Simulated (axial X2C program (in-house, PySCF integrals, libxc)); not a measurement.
IO⁺: relativistic diatomic calculation

System: IO⁺, single determinant with Ω = 1.
Method: PBE0, two-component X2C with atomic mean-field Coulomb and Gaunt terms, I dyall-cv3z, O dyall-av3z (cores contracted) (axial X2C program (in-house, PySCF integrals, libxc)).

**Input file**
```
{"zs": [53, 8], "q": 1, "bas": ["dyall-cv3z", "dyall-av3z"], "levels": ["PBE0", "HF", "PBEsol"], "cc": true, "r0": 1.96, "thr": -2.0, "nmax": 90, "npts": 10, "nst": 2, "ntry": 6}
```

The line is the task of a batch: nuclear charges, charge, bases, the levels to run, a first guess of the distance and further settings. This report covers PBE0 with spin-orbit coupling. The log is that of the reference distance 1.801 Å, started from orbitals converged before.

Hardware: 1 thread of Intel Xeon @ 2.80GHz (Skylake/Cascade Lake), 24 GiB of memory available, shared host.

Launched within a batch (the task file carries these settings):
```bash
python <driver script> task.json out
```

**Output**
```
two-component X2C + atomic mean field  PBE0
basis functions 178  fitting functions 912  grid points 5075
iter        total energy     max residual
   1      -7187.158655508     2.59e-05
   2      -7187.158655508     3.77e-06
converged
one-electron -10076.05278552  Coulomb 2959.61690625  exact exchange -47.01936758  xc functional -143.95291531  nuclear repulsion 124.58142001  atomic mean-field constant -4.33191336
```

**The points of the curve**

```tsv
R (Å)	E (hartree)	dipole (D; origin at the first atom, positive when the second is positive)	highest filled (eV)	lowest empty (eV)
1.567	−7187.104701	−0.97	−15.37	−11.74
1.639	−7187.137107	−0.93	−15.54	−11.90
1.693	−7187.150515	−0.87	−15.66	−12.01
1.747	−7187.157130	−0.78	−15.77	−12.11
1.801	−7187.158656	−0.67	−15.86	−12.19
1.864	−7187.155800	−0.51	−15.94	−12.26
1.927	−7187.149481	−0.34	−15.99	−12.30
2.008	−7187.138254	−0.10	−16.01	−12.36
2.107	−7187.122248	0.20	−16.00	−12.52
2.251	−7187.098595	0.65	−15.89	−12.67
```

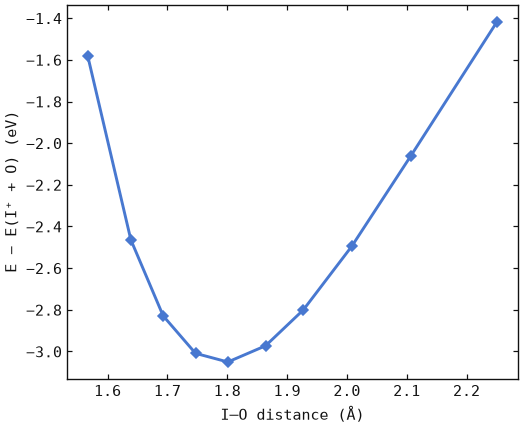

Energy at 10 bond lengths, for one set of occupations held fixed; the line joins the points. A polynomial of degree 6 through 9 points gives rₑ = 1.793 Å, ωₑ = 832.0 cm⁻¹, ωₑxₑ = 4.5 cm⁻¹ and Bₑ = 0.3690 cm⁻¹. The minimum lies 3.05 eV below I⁺ + O, each computed as one determinant at the same level.

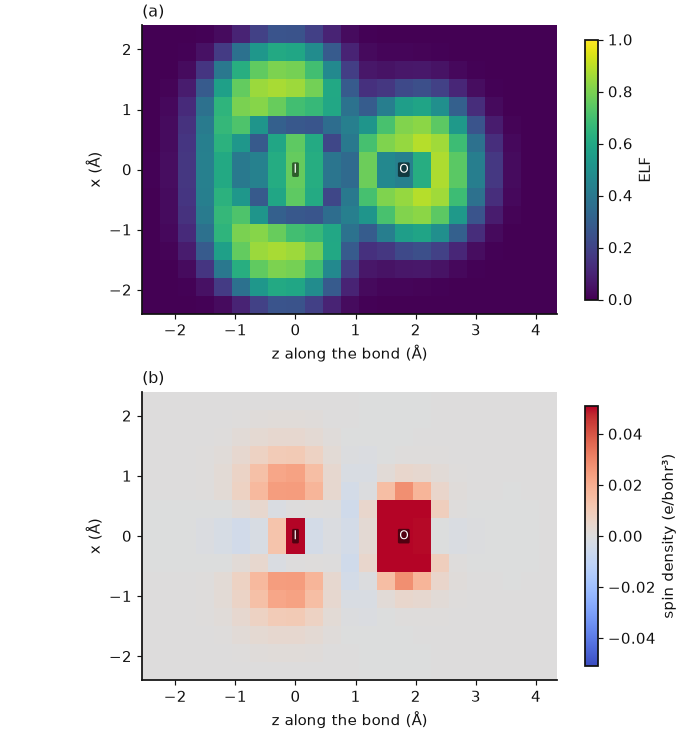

(a) electron localisation function; (b) spin density, in a plane that holds the axis, at 1.80 Å, on points 0.3 Å apart (one half computed, the other mirrored); the structure near the nuclei is finer than these points.

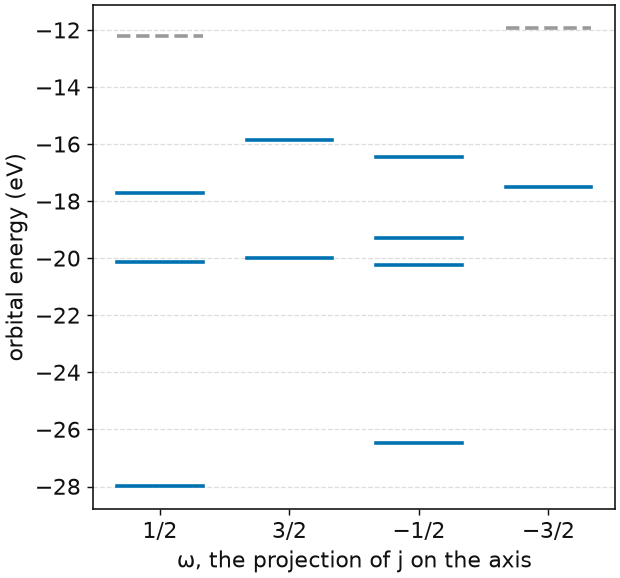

Orbital energies near the frontier at 1.80 Å, filled (solid) and empty (dashed). The highest filled spinor (3/2; 71 % I p, 20 % O p) lies at −15.86 eV, the lowest empty one (1/2; 50 % O p, 39 % I p) at −12.19 eV.

**Summary**

- outcome: converged
- bond length rₑ: 1.793 Å
- ωₑ: 832.0 cm⁻¹
- energy at the minimum: −7187.15869 hartree
- depth below the fragments: 3.05 eV
- wall time: 13 s
- peak memory: 0.75 GiB
